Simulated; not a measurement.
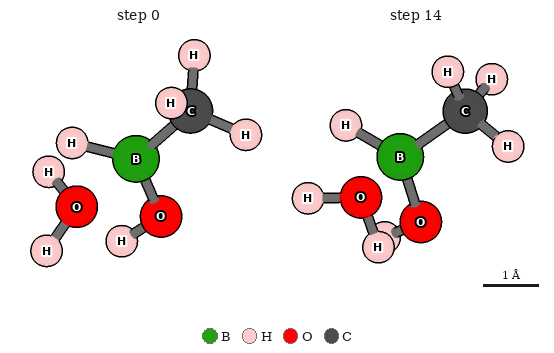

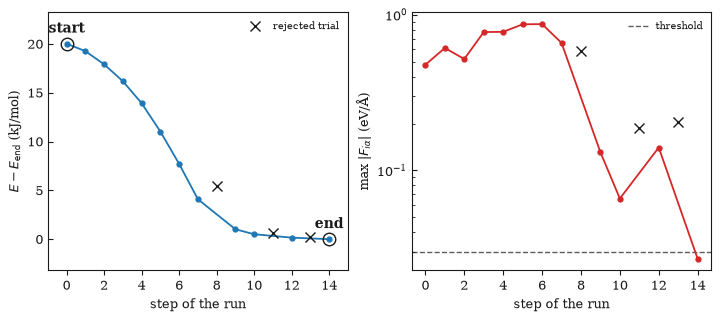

First and last geometry of a relaxation of CH7BO2, with the history of the run. The picture is a ball-and-stick view, seen from a free direction.

The run was meant to prepare an end point of a later path (reaction) calculation, from a guessed geometry; whether the relaxed structure still is that end point isn't judged here.

All numbers below come from RKS LDA/def2-mTZVP.

The input:
```yaml
crystal:
  periodic: [false, false, false]
  atoms:
    - { symbol: B, position_ang: [-0.057794, -0.380529, -0.148597] }
    - { symbol: H, position_ang: [0.023845, -0.615562, 1.0296] }
    - { symbol: O, position_ang: [1.050251, -0.535875, -0.914862] }
    - { symbol: H, position_ang: [1.830665, -0.776096, -0.381896] }
    - { symbol: C, position_ang: [-1.40991, -0.047321, -0.818412] }
    - { symbol: H, position_ang: [-2.113887, -0.900641, -0.727506] }
    - { symbol: H, position_ang: [-1.896815, 0.805449, -0.313342] }
    - { symbol: H, position_ang: [-1.300717, 0.197876, -1.887766] }
    - { symbol: O, position_ang: [0.014843, 1.960356, 1.003057] }
    - { symbol: H, position_ang: [0.852127, 2.312494, 1.361231] }
    - { symbol: H, position_ang: [-0.163108, 1.15855, 1.560893] }
basis:
  gaussian: { orbitals: def2-mTZVP }
hamiltonian:
  xc: lda
relax:
  f_tol: 0.03
  max_steps: 50
```

Run as
```bash
dft run input.yaml --threads 2 --pin off --max-ram 3072MiB --backend cpu --events-out ev --progress --plain --runs-dir out
```

Did the run converge, and what did it change?

Answer. It converged. Over 11 accepted moves (14 points after the start) the energy falls by 20.0 kJ/mol. The largest force component goes from 0.48 to 0.027 eV/Å. The line search rejected the trial steps at points 8, 11, 13 of the run, counted from 0. The largest move after the best rigid fit is that of H10, 1.18 Å. By element the largest moves are H 1.18 Å, O 0.49 Å, B 0.39 Å, C 0.11 Å. Some distances before and after: B1–O9 2.610 → 1.813 Å, B1–O3 1.356 → 1.416 Å, B1–H2 1.204 → 1.225 Å, B1–C5 1.545 → 1.566 Å. Among the angles between lasting bonds that change: O3–B1–C5 119.7° → 115.1°, B1–C5–H7 110.7° → 113.2°, H2–B1–C5 121.7° → 119.6°. The run took 19 s on 2 threads of Arm Neoverse V1 (shared host), peak memory 0.13 GiB.
